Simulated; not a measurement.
# BC5: what a guessed cell relaxes into, part 2 of 4

Aim: relax a trial structure of BC5 and see where it ends.

DFT PBE, scalar-relativistic, plane waves, PAW. The steps go on from the part before.

## Step 4: Coarse relaxation

The input, input.yaml:

```yaml
crystal:
  lattice:
    - [0.0, 3.30234428, 3.30234428]
    - [3.30234428, 0.0, 3.30234428]
    - [3.30234428, 3.30234428, 0.0]
  atoms:
    - { symbol: B, position: [0.0, 0.0, 0.0] }
    - { symbol: C, position: [0.75, 0.75, 0.75] }
    - { symbol: C, position: [0.375, 0.375, 0.875] }
    - { symbol: C, position: [0.375, 0.875, 0.375] }
    - { symbol: C, position: [0.875, 0.375, 0.375] }
    - { symbol: C, position: [0.375, 0.375, 0.375] }
basis:
  ecutwfc: 420
kpoints:
  mp_grid: { grid: [4, 4, 4] }
hamiltonian:
  xc: pbe
scf:
  occupations: { method: gaussian, width: 0.1 }
  lower_state_search: "off"
output:
  forces: true
  stress: true
  eigenvalues: true
relax:
  adjacent_minimum: "off"
  f_tol: 0.04
  max_steps: 70
  cell: { stress_tol: 0.4 }
```

On the command line:

```console
dft run input.yaml --threads 1 --pin off --max-ram 2560MiB --backend cpu --events-out ev --progress --plain --runs-dir out
```

The log of the run:

```text
Warning: RAYON_NUM_THREADS=1 ignored (pool sized by the plan → 1); use --threads N
Engine: dft, aarch64-unknown-linux-gnu
Pseudopotentials: kind: paw
Pseudopotential: B, paw, valence charge 3, recommended cutoff 420 eV (normal), B.paw
Pseudopotential: C, paw, valence charge 4, recommended cutoff 420 eV (normal), C.paw
Functional definition: PBE
  parameter kappa = 0.804
  parameter beta = 0.06672455060314922
  exchange = pbe_x(kappa = kappa, mu = beta*pi^2/3)
  correlation = pbe_c(beta = beta)
Crystal: 6 atoms, lattice volume = 72.027 Å³
Basis set: ecut = 420 eV, 1411 PW (Γ), exchange–correlation on 64×64×64 points (8 copies of the dense FFT grid, shifted against one another)
Bands: 18, of which v1, the nominal top of the filled ones, is band 12 counted from 1 (11 counted from 0)
Symmetry: 24 space group operations
Space group: F-43m (ITA 216), of the structure as read, at distance tolerance 4.2e-5 Å
k-points: 8 of 64 (time reversal used)
Non-local potential: B, projectors of the file, l = 0: 2, l = 1: 2, l = 2: 1
Non-local potential: C, projectors of the file, l = 0: 2, l = 1: 2, l = 2: 1
PAW form: soft (Blöchl's): semilocal exchange-correlation on the pseudo side does not see the compensation charge
PAW one-centre angular grid: B, 110 points (default); XC on 64 Gauss nodes
PAW one-centre angular grid: C, 110 points (default); XC on 64 Gauss nodes
Initial density: superposition of atomic densities (neutral atoms: chi_scale 0, normalization atom), corrected by the library's trained network
Initial wavefunctions: pseudopotential atomic-orbital guess
Functional: x = pbe(κ = 0.804, μ = 0.2195149727645171), c = pbe(β = 0.06672455060314922)
SCF iter   1: F=—  HF=-1381.593669 eV  |F-HF|=—  |Δ(HF+E_count)|=         —  Δρ=3.10e-3  dr2=8.26e-3  ethr=1.77e-3  ⟨swp⟩=4.9  Hψ=603  notcnv=0
preconditioner: auto → Kerker (q_TF=auto, 2.256 Å⁻¹)  [metal: Δε(μ)=0.015 eV  Ē_g=7.000 eV  σ=0.100 eV  W_gap=0.09  n_scr=14 (ndim 8)  ℏωp=21.0 eV  f_vac=0.000  D(μ)=4.03/eV (n_scr^D=50)]
SCF iter   2: F=—  HF=-1381.589121 eV  |F-HF|=—  |Δ(HF+E_count)|=   4.55e-3  Δρ=1.49e-3  dr2=1.84e-3  ethr=3.59e-5  ⟨swp⟩=1.2  Hψ=216  notcnv=0
SCF iter   3: F=—  HF=-1381.589104 eV  |F-HF|=—  |Δ(HF+E_count)|=   1.72e-5  Δρ=2.93e-4  dr2=5.34e-5  ethr=8.00e-6  ⟨swp⟩=2.6  Hψ=215  notcnv=0
SCF iter   4: F=—  HF=-1381.589120 eV  |F-HF|=—  |Δ(HF+E_count)|=   1.61e-5  Δρ=5.68e-5  dr2=2.99e-6  ethr=2.32e-7  ⟨swp⟩=2.5  Hψ=218  notcnv=0
SCF iter   5: F=—  HF=-1381.589120 eV  |F-HF|=—  |Δ(HF+E_count)|=   2.53e-7  Δρ=2.13e-5  dr2=3.16e-7  ethr=1.30e-8  ⟨swp⟩=2.6  Hψ=210  notcnv=0
SCF iter   6: F=-1381.589120 eV  HF=-1381.589120 eV  |F-HF|=4.03e-9  |Δ(HF+E_count)|=   5.51e-8  Δρ=3.32e-6  dr2=1.06e-8  ethr=4.35e-10  ⟨swp⟩=4.5  Hψ=434  notcnv=0
SCF 1 converged in 6 iterations: F = -1381.589120 eV  dr2 = 1.06e-8
relax step   1: F+E_penalty+E_count = -1381.58912013 eV  Δ(F+E_penalty+E_count) = +0.000e0 eV  max|allowed force component| = 8.920e-2 eV/Å  Δτ_max = 0.0000 Å  P = -27.188 GPa  Ω = 72.027 Å³  (6 SCF iters, dr2 threshold 1.00e-7 eV, accepted)
Crystal: 6 atoms, lattice volume = 61.998 Å³
Basis set: ecut = 420 eV, 1243 PW (Γ), exchange–correlation on 64×64×64 points (8 copies of the dense FFT grid, shifted against one another)
Initial density: handed on by an earlier stage of this run
Initial wavefunctions: those handed on with the density
iter 1 solved again at ethr=2.70e-5 eV; its pass at ethr=3.10e-3 eV (dr2=6.22e-3 eV) is discarded
SCF iter   1: F=—  HF=-1383.258445 eV  |F-HF|=—  |Δ(HF+E_count)|=         —  Δρ=3.15e-3  dr2=6.52e-3  ethr=2.70e-5  ⟨swp⟩=1.0  Hψ=972  notcnv=0
preconditioner: auto → none  [insulator: Δε(μ)=0.202 eV  Ē_g=7.690 eV  σ=0.100 eV  W_gap=0.51  n_scr=14 (ndim 8)  ℏωp=22.6 eV  f_vac=0.000  D(μ)=3.78/eV (n_scr^D=50)  ε∞_Penn≈9.6]
SCF iter   2: F=—  HF=-1383.258159 eV  |F-HF|=—  |Δ(HF+E_count)|=   2.86e-4  Δρ=1.10e-3  dr2=7.09e-4  ethr=2.70e-5  ⟨swp⟩=2.6  Hψ=224  notcnv=0
SCF iter   3: F=—  HF=-1383.258354 eV  |F-HF|=—  |Δ(HF+E_count)|=   1.95e-4  Δρ=5.20e-4  dr2=1.40e-4  ethr=3.08e-6  ⟨swp⟩=2.5  Hψ=233  notcnv=0
SCF iter   4: F=—  HF=-1383.258378 eV  |F-HF|=—  |Δ(HF+E_count)|=   2.42e-5  Δρ=1.21e-4  dr2=5.07e-6  ethr=6.08e-7  ⟨swp⟩=2.4  Hψ=227  notcnv=0
iter 5 did not close the SCF: its close was put off for the readings that it lacked (scf_convergence_deferred on its scf_iter line)
SCF iter   5: F=-1383.258382 eV  HF=-1383.258383 eV  |F-HF|=3.84e-7  |Δ(HF+E_count)|=   4.77e-6  Δρ=2.53e-5  dr2=5.40e-7  ethr=2.21e-8  ⟨swp⟩=2.5  Hψ=245  notcnv=0
SCF iter   6: F=-1383.258382 eV  HF=-1383.258382 eV  |F-HF|=2.07e-10  |Δ(HF+E_count)|=   1.20e-7  Δρ=2.85e-6  dr2=4.25e-9  ethr=2.35e-9  ⟨swp⟩=2.0  Hψ=471  notcnv=0
SCF 2 converged in 6 iterations: F = -1383.258382 eV  dr2 = 4.25e-9
relax step   2: F+E_penalty+E_count = -1383.25838248 eV  Δ(F+E_penalty+E_count) = -1.669e0 eV  max|allowed force component| = 1.190e-1 eV/Å  Δτ_max = 0.0061 Å  P = -24.823 GPa  Ω = 61.998 Å³  energy of the carried Pulay correction = +2.070e-2 eV  (6 SCF iters, dr2 threshold 6.00e-7 eV, accepted)
Crystal: 6 atoms, lattice volume = 52.727 Å³
Basis set: ecut = 420 eV, 965 PW (Γ), exchange–correlation on 64×64×64 points (8 copies of the dense FFT grid, shifted against one another)
iter 1 solved again at ethr=2.70e-5 eV; its pass at ethr=3.10e-3 eV (dr2=6.21e-3 eV) is discarded
SCF iter   1: F=—  HF=-1384.557909 eV  |F-HF|=—  |Δ(HF+E_count)|=         —  Δρ=4.10e-3  dr2=6.36e-3  ethr=2.70e-5  ⟨swp⟩=1.0  Hψ=971  notcnv=0
preconditioner: auto → none  [insulator: Δε(μ)=0.313 eV  Ē_g=8.545 eV  σ=0.100 eV  W_gap=0.59  n_scr=14 (ndim 8)  ℏωp=24.5 eV  f_vac=0.000  D(μ)=3.52/eV (n_scr^D=26)  ε∞_Penn≈9.2]
SCF iter   2: F=—  HF=-1384.558126 eV  |F-HF|=—  |Δ(HF+E_count)|=   2.17e-4  Δρ=1.84e-3  dr2=1.21e-3  ethr=2.70e-5  ⟨swp⟩=2.0  Hψ=202  notcnv=0
SCF iter   3: F=—  HF=-1384.558501 eV  |F-HF|=—  |Δ(HF+E_count)|=   3.75e-4  Δρ=3.56e-4  dr2=8.21e-5  ethr=5.26e-6  ⟨swp⟩=2.0  Hψ=234  notcnv=0
SCF iter   4: F=—  HF=-1384.558498 eV  |F-HF|=—  |Δ(HF+E_count)|=   3.42e-6  Δρ=9.36e-5  dr2=3.49e-6  ethr=3.57e-7  ⟨swp⟩=2.6  Hψ=217  notcnv=0
iter 5 did not close the SCF: its close was put off for the readings that it lacked (scf_convergence_deferred on its scf_iter line)
SCF iter   5: F=-1384.558498 eV  HF=-1384.558498 eV  |F-HF|=3.43e-7  |Δ(HF+E_count)|=   5.18e-7  Δρ=3.12e-5  dr2=5.96e-7  ethr=1.52e-8  ⟨swp⟩=2.0  Hψ=221  notcnv=0
SCF iter   6: F=-1384.558498 eV  HF=-1384.558498 eV  |F-HF|=1.75e-8  |Δ(HF+E_count)|=   7.40e-8  Δρ=7.74e-6  dr2=1.26e-8  ethr=2.59e-9  ⟨swp⟩=2.4  Hψ=522  notcnv=0
SCF 3 converged in 6 iterations: F = -1384.558498 eV  dr2 = 1.26e-8
relax step   3: F+E_penalty+E_count = -1384.55849822 eV  Δ(F+E_penalty+E_count) = -1.300e0 eV  max|allowed force component| = 1.080e-1 eV/Å  Δτ_max = 0.0095 Å  P = -17.564 GPa  Ω = 52.727 Å³  energy of the carried Pulay correction = +4.281e-2 eV  (6 SCF iters, dr2 threshold 6.00e-7 eV, accepted)
[... from here on, the SCF cycles and remarks between the steps are left out ...]
relax step   4: F+E_penalty+E_count = -1385.12249799 eV  Δ(F+E_penalty+E_count) = -5.640e-1 eV  max|allowed force component| = 1.934e-1 eV/Å  Δτ_max = 0.0093 Å  P = -1.552 GPa  Ω = 44.429 Å³  energy of the carried Pulay correction = +6.559e-2 eV  (6 SCF iters, dr2 threshold 6.00e-7 eV, accepted)
relax step   5: F+E_penalty+E_count = -1385.30038709 eV  Δ(F+E_penalty+E_count) = -1.779e-1 eV  max|allowed force component| = 8.228e-1 eV/Å  Δτ_max = 0.0594 Å  P = +1.065 GPa  Ω = 43.428 Å³  energy of the carried Pulay correction = +6.855e-2 eV  (6 SCF iters, dr2 threshold 6.00e-7 eV, accepted)
relax step   6: F+E_penalty+E_count = -1386.28609997 eV  Δ(F+E_penalty+E_count) = -9.857e-1 eV  max|allowed force component| = 1.609e-1 eV/Å  Δτ_max = 0.1946 Å  P = +21.255 GPa  Ω = 42.813 Å³  energy of the carried Pulay correction = +7.040e-2 eV  (9 SCF iters, dr2 threshold 6.00e-7 eV, accepted)
relax step   7: F+E_penalty+E_count = -1385.17546100 eV  Δ(F+E_penalty+E_count) = +1.111e0 eV  max|allowed force component| = 5.509e0 eV/Å  Δτ_max = 0.1954 Å  P = +35.482 GPa  Ω = 50.254 Å³  energy of the carried Pulay correction = +4.928e-2 eV  (7 SCF iters, dr2 threshold 6.00e-7 eV, rejected (line search))
relax step   8: F+E_penalty+E_count = -1386.63381959 eV  Δ(F+E_penalty+E_count) = -3.477e-1 eV  max|allowed force component| = 5.624e-1 eV/Å  Δτ_max = 0.0137 Å  P = +7.551 GPa  Ω = 46.560 Å³  energy of the carried Pulay correction = +5.944e-2 eV  (9 SCF iters, accepted)
relax step   9: F+E_penalty+E_count = -1386.87547622 eV  Δ(F+E_penalty+E_count) = -2.417e-1 eV  max|allowed force component| = 7.874e-2 eV/Å  Δτ_max = 0.0595 Å  P = +2.610 GPa  Ω = 50.717 Å³  energy of the carried Pulay correction = +4.805e-2 eV  (7 SCF iters, dr2 threshold 6.00e-7 eV, accepted)
relax step  10: F+E_penalty+E_count = -1386.88917570 eV  Δ(F+E_penalty+E_count) = -1.370e-2 eV  max|allowed force component| = 4.126e-2 eV/Å  Δτ_max = 0.0160 Å  P = +0.533 GPa  Ω = 52.406 Å³  energy of the carried Pulay correction = +4.364e-2 eV  (6 SCF iters, dr2 threshold 6.00e-7 eV, accepted)
relax step  11: F+E_penalty+E_count = -1386.88907403 eV  Δ(F+E_penalty+E_count) = +1.017e-4 eV  max|allowed force component| = 1.228e-3 eV/Å  Δτ_max = 0.0006 Å  P = -0.016 GPa  Ω = 52.588 Å³  energy of the carried Pulay correction = +4.317e-2 eV  (6 SCF iters, dr2 threshold 6.00e-7 eV, accepted)
relax step  12: F+E_penalty+E_count = -1386.87478503 eV  Δ(F+E_penalty+E_count) = +1.429e-2 eV  max|allowed force component| = 2.904e-3 eV/Å  Δτ_max = 0.0000 Å  P = -0.449 GPa  Ω = 52.588 Å³  stress off target by 4.49e-1 GPa  SCF on the basis re-selected at this cell (its energy is not comparable with the rows above)  (6 SCF iters)
relax step  13: F+E_penalty+E_count = -1386.87597637 eV  Δ(F+E_penalty+E_count) = -1.191e-3 eV  max|allowed force component| = 1.304e-3 eV/Å  Δτ_max = 0.0018 Å  P = +0.033 GPa  Ω = 52.293 Å³  energy of the carried Pulay correction = +8.290e-4 eV  (6 SCF iters, dr2 threshold 5.05e-7 eV, accepted)
iter 1 solved again at ethr=5.40e-8 eV; its pass at ethr=3.10e-3 eV (dr2=1.24e-5 eV) is discarded
SCF iter   1: F=—  HF=-1386.874680 eV  |F-HF|=—  |Δ(HF+E_count)|=         —  Δρ=4.61e-5  dr2=1.75e-7  ethr=5.40e-8  ⟨swp⟩=3.0  Hψ=1066  notcnv=0
preconditioner: auto → Kerker (q_TF=auto, 2.379 Å⁻¹)  [metal: Δε(μ)=0.058 eV  Ē_g=8.982 eV  σ=0.100 eV  W_gap=0.32  n_scr=14 (ndim 8)  ℏωp=24.6 eV  f_vac=0.000  D(μ)=7.83/eV (n_scr^D=136)]
SCF iter   2: F=—  HF=-1386.874675 eV  |F-HF|=—  |Δ(HF+E_count)|=   5.21e-6  Δρ=2.47e-5  dr2=4.41e-8  ethr=7.62e-10  ⟨swp⟩=2.8  Hψ=238  notcnv=0
iter 3 did not close the SCF: its close was put off for the readings that it lacked (scf_convergence_deferred on its scf_iter line)
SCF iter   3: F=-1386.874675 eV  HF=-1386.874675 eV  |F-HF|=4.72e-10  |Δ(HF+E_count)|=   1.52e-7  Δρ=1.37e-6  dr2=1.59e-10  ethr=1.92e-10  ⟨swp⟩=2.1  Hψ=236  notcnv=0
iter 4 did not close the SCF: its close was put off for the readings that it lacked (scf_convergence_deferred on its scf_iter line)
SCF iter   4: F=-1386.874675 eV  HF=-1386.874675 eV  |F-HF|=4.55e-13  |Δ(HF+E_count)|=  4.90e-10  Δρ=1.92e-7  dr2=1.17e-11  ethr=1.00e-12  ⟨swp⟩=2.8  Hψ=257  notcnv=0
iter 5 did not close the SCF: its close was put off for the readings that it lacked (scf_convergence_deferred on its scf_iter line)
SCF iter   5: F=-1386.874675 eV  HF=-1386.874675 eV  |F-HF|=6.82e-13  |Δ(HF+E_count)|=  2.96e-12  Δρ=4.74e-8  dr2=1.34e-12  ethr=1.00e-12  ⟨swp⟩=1.0  Hψ=144  notcnv=0
iter 6 did not close the SCF: its close was put off for the readings that it lacked (scf_convergence_deferred on its scf_iter line)
SCF iter   6: F=-1386.874675 eV  HF=-1386.874675 eV  |F-HF|=1.14e-12  |Δ(HF+E_count)|=  2.27e-13  Δρ=1.44e-8  dr2=1.90e-13  ethr=1.00e-12  ⟨swp⟩=1.0  Hψ=144  notcnv=0
SCF iter   7: F=-1386.874675 eV  HF=-1386.874675 eV  |F-HF|=2.27e-13  |Δ(HF+E_count)|=  6.82e-13  Δρ=3.20e-9  dr2=3.43e-15  ethr=1.00e-12  ⟨swp⟩=1.0  Hψ=320  notcnv=0
SCF 14 converged in 7 iterations: F = -1386.874675 eV  dr2 = 3.43e-15
relax step  14: F+E_penalty+E_count = -1386.87467512 eV  Δ(F+E_penalty+E_count) = +1.301e-3 eV  max|allowed force component| = 1.518e-3 eV/Å  Δτ_max = 0.0000 Å  P = -0.002 GPa  Ω = 52.293 Å³  stress off target by 1.86e-3 GPa  SCF on the basis re-selected at this cell (its energy is not comparable with the rows above)  (7 SCF iters)
basis re-selected at this cell: Δ(F+E_penalty+E_count) = +1.301e-3 eV, ΔP = -0.035 GPa vs the last step (what re-selecting the basis moved, of the pressure what is left beyond the Pulay correction that the steps carried, after the strain that the cell walked since its last selection, with what the two solves' SCF thresholds leave and, on support functions, any second-order correction that the steps lacked; it is no measure of the basis error at this ecutwfc). This SCF's stress stands 1.86e-3 GPa from its target on what of the cell is left free (relax.cell.stress_tol is 4.00e-1 GPa) and its largest allowed force component is 1.52e-3 eV/Å (relax.f_tol is 4.00e-2 eV/Å): within both
SCF converged after 7 iterations
Free energy (F): -1386.874675 eV
Harris-Foulkes:  -1386.874675 eV  (|F-HF|=2.27e-13)
Internal energy: -1386.835512 eV  (E = F + TS)
E sigma→0 (E₀):  -1386.855093 eV
Entropy (-TS):   -0.039163 eV (-6.527 meV/atom)
Fermi energy:    7.060031 eV
--- Per-component energies (eV) ---
  E_band       = 10.637298
  E_kinetic    = 444.202381
  E_local      = -489.455338  (includes V_loc(G=0)·N_el)
  E_nonlocal   = 156.609697
  E_hartree    = 122.951144
  E_xc         = -260.050032
  E_vxc        = -319.516153  (∫ρ·V_xc dr)
  E_paw        = -567.608842  (= ΣΔE_a)
  E_vpaw       = -27.105598  (= ΣTr[D̂ρ^β])
  E_aug_tail   = 0.000019  (compensation charges beyond the density's cutoff)
  E_ewald      = -793.484541
  E_smearing   = -0.039163  (= −TS)
  E_closure    = 0.000000  (closes the sum)
  Σ components = -1386.874675   (vs F -1386.874675, Δ=0.00e0)
--- Forces (eV/Å), atoms counted from 1 ---
  atom   1  B      0.00000000    -0.00000000     0.00000000
  atom   2  C      0.00000000    -0.00000000    -0.00000000
  atom   3  C      0.00151850     0.00151850    -0.00151850
  atom   4  C      0.00151850    -0.00151850     0.00151850
  atom   5  C     -0.00151850     0.00151850     0.00151850
  atom   6  C     -0.00151850    -0.00151850    -0.00151850
  max |Σ_I F_I| component: 5.39e-16 eV/Å
--- Stress (GPa, compression-positive) ---
       -0.001856       0.000000      -0.000000
       -0.000000      -0.001856       0.000000
       -0.000000       0.000000      -0.001856
  P = ⅓ Tr σ = -0.0019 GPa (-0.019 kbar)
--- Band table (eV; the first three rows and the last of 8) ---
  k-point 0: bands = ["-13.3756", "-4.0471", "-1.5133", "-1.5133", "-1.5133", "2.6185", "4.0610", "4.0610", "4.0610", "5.1364", "5.1364", "5.4729", "6.1892", "6.1892", "6.1892", "11.7239", "11.7239", "11.7239"]
  k-point 1: bands = ["-13.2371", "-4.7831", "-1.6429", "-1.6429", "-1.0073", "1.3728", "3.4348", "3.4348", "3.8788", "5.1994", "5.1994", "7.0285", "7.9586", "8.1593", "8.1593", "10.7165", "11.0781", "11.0781"]
  k-point 2: bands = ["-13.0877", "-5.3740", "-1.7480", "-1.7480", "-0.4785", "0.1835", "2.7089", "2.7089", "5.6784", "6.0246", "6.7209", "6.7209", "9.0872", "9.1934", "9.1934", "9.7247", "9.7247", "11.1943"]
  k-point 7: bands = ["-13.0033", "-4.0925", "-3.7706", "-3.3939", "-0.6440", "1.9735", "3.2117", "4.0311", "5.6349", "6.2628", "6.7361", "7.0987", "7.5154", "8.7464", "9.2179", "10.6367", "11.2708", "11.2881"]
--- Relaxed structure (12 steps of the walk, 11 accepted, 2 SCFs on fresh bases) ---
  F+E_penalty+E_count = -1386.87467512 eV   max|allowed force component| = 1.518e-3 eV/Å   (the final SCF, on the basis selected at the relaxed cell)
  cell:  # Å, volume = 52.2926 Å³
    - [6.487694676407748e-33, 2.968043109996589, 2.968043109996589]
    - [2.9680431099965885, -2.2049786713099392e-33, 2.968043109996589]
    - [2.9680431099965885, 2.968043109996589, 2.068760859655713e-33]
  atoms:
    - { symbol: B, position: [1.5266549077243984e-18, 1.2749483637985117e-18, -1.9124225456977675e-18] }
    - { symbol: C, position: [0.7499999999999998, 0.75, 0.7500000000000001] }
    - { symbol: C, position: [0.3430346955434924, 0.3430346955434924, 0.9708959133695219] }
    - { symbol: C, position: [0.3430346955434924, 0.9708959133695219, 0.3430346955434924] }
    - { symbol: C, position: [0.9708959133695217, 0.34303469554349253, 0.34303469554349253] }
    - { symbol: C, position: [0.3430346955434923, 0.34303469554349253, 0.34303469554349253] }
```

It took 15 s on 1 thread of Arm Neoverse V2, shared host; peak memory 0.3 GiB.

The steps of the relaxation:

```csv
step,E - E(step 1) (eV/cell),largest force component (eV/Å),pressure (GPa),volume (Å³)
1,0.0000,0.0892,-27.19,72.03
2,-1.6693,0.1190,-24.82,62.00
3,-2.9694,0.1080,-17.56,52.73
4,-3.5334,0.1933,-1.55,44.43
5,-3.7113,0.8228,1.07,43.43
6,-4.6970,0.1609,21.26,42.81
7,-3.5863,5.5093,35.48,50.25
8,-5.0447,0.5624,7.55,46.56
9,-5.2864,0.0787,2.61,50.72
10,-5.3001,0.0413,0.53,52.41
11,-5.3000,0.0012,-0.02,52.59
12,-5.2857,0.0029,-0.45,52.59
13,-5.2869,0.0013,0.03,52.29
14,-5.2856,0.0015,0.00,52.29
```

Step 1 is the start. Steps 12, 14 each repeat the geometry before them on a plane-wave basis chosen anew, so the energy can jump there without any move. Step 7 was tried and not accepted.

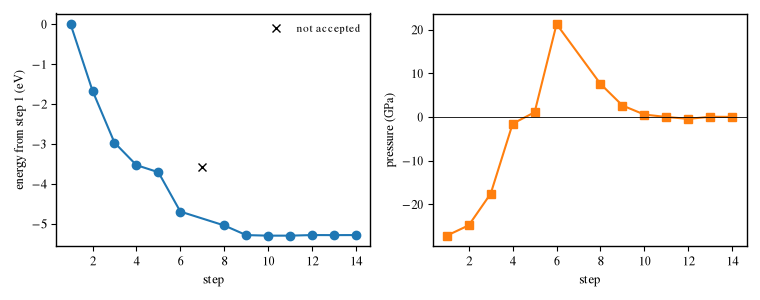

Energy and pressure along the relaxation.

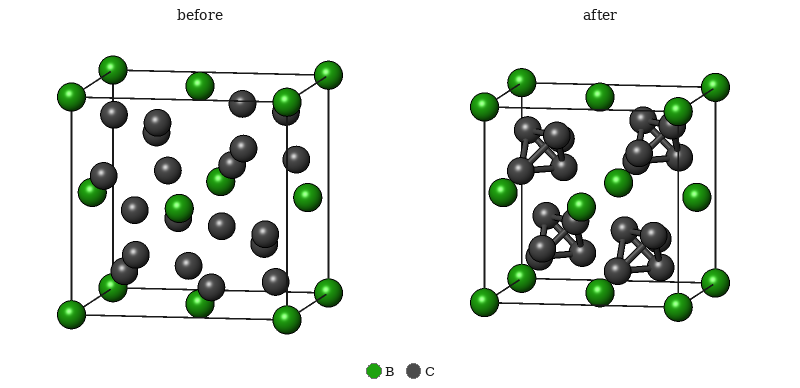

Before and after, at one scale.

Lengths and angles in the start's conventional setting:

|  | before | after | change |
| --- | --- | --- | --- |
| a (Å) | 6.605 | 5.936 | -10.1 % |
| b (Å) | 6.605 | 5.936 | -10.1 % |
| c (Å) | 6.605 | 5.936 | -10.1 % |
| volume (Å³/atom) | 12.00 | 8.72 | -27.4 % |
| shortest distance (Å) | 2.335 | 1.562 | -33.1 % |
| space group (0.01 Å) | F-43m | F-43m | same |

The run keeps the 24 symmetry operations of the start, so it could not have lowered the symmetry.

[end of part 2 of 4]
